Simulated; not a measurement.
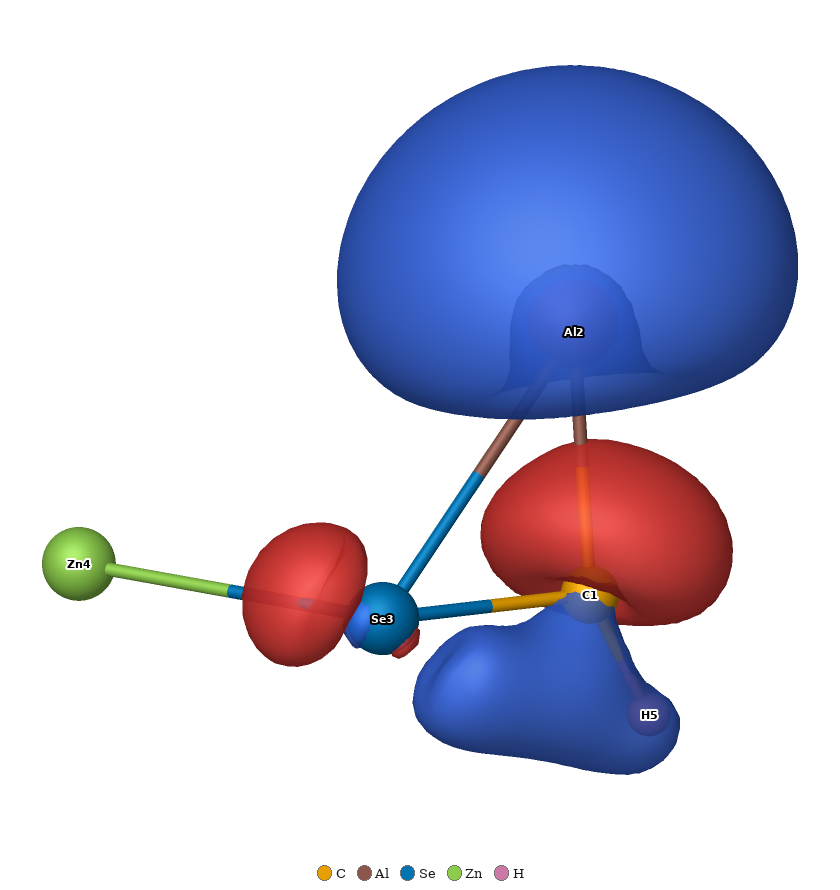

CHAlSeZn. One frontier orbital at ±0.1 Å⁻³ᐟ² (blue and red are the two phases), seen across its widest extent.

Geometry: BLYP-D3(BJ)/def2-SVP.

Theory: isolated molecule in a Gaussian basis; Kohn-Sham density functional theory, functional PBE0.

The calculation's input:

```
crystal:
  periodic: [false, false, false]
  atoms:
    - {symbol: C, position_ang: [0.221391, 0.484374, -1.298039]}
    - {symbol: Al, position_ang: [1.691921, 1.153747, -0.068301]}
    - {symbol: Se, position_ang: [0.585749, -1.247874, -0.827445]}
    - {symbol: Zn, position_ang: [-0.475995, -2.124130, 1.650719]}
    - {symbol: H, position_ang: [-0.659956, 0.649754, -1.948594]}
basis:
  gaussian: {orbitals: def2-TZVPD}
hamiltonian: {xc: pbe0}
output: {forces: true, orbitals: {seedname: orbitals}}
```

Run with:

```sh
dft run input.yaml --threads 1 --pin off --max-ram 2610MiB --events-out events.jsonl --progress --plain --runs-dir runs
```

Q: Which orbital is it: HOMO or LUMO?

A: The HOMO, at −6.03 eV. Its weight (Hirshfeld) is mainly on Al2 (about 75 %), C1 (about 15 %) and Se3 (about 5 %).

The run behind this (5 atoms in its input) took 31 s (wall time) on one thread of Arm Neoverse N1. The host was shared with other jobs. The program was a development build.
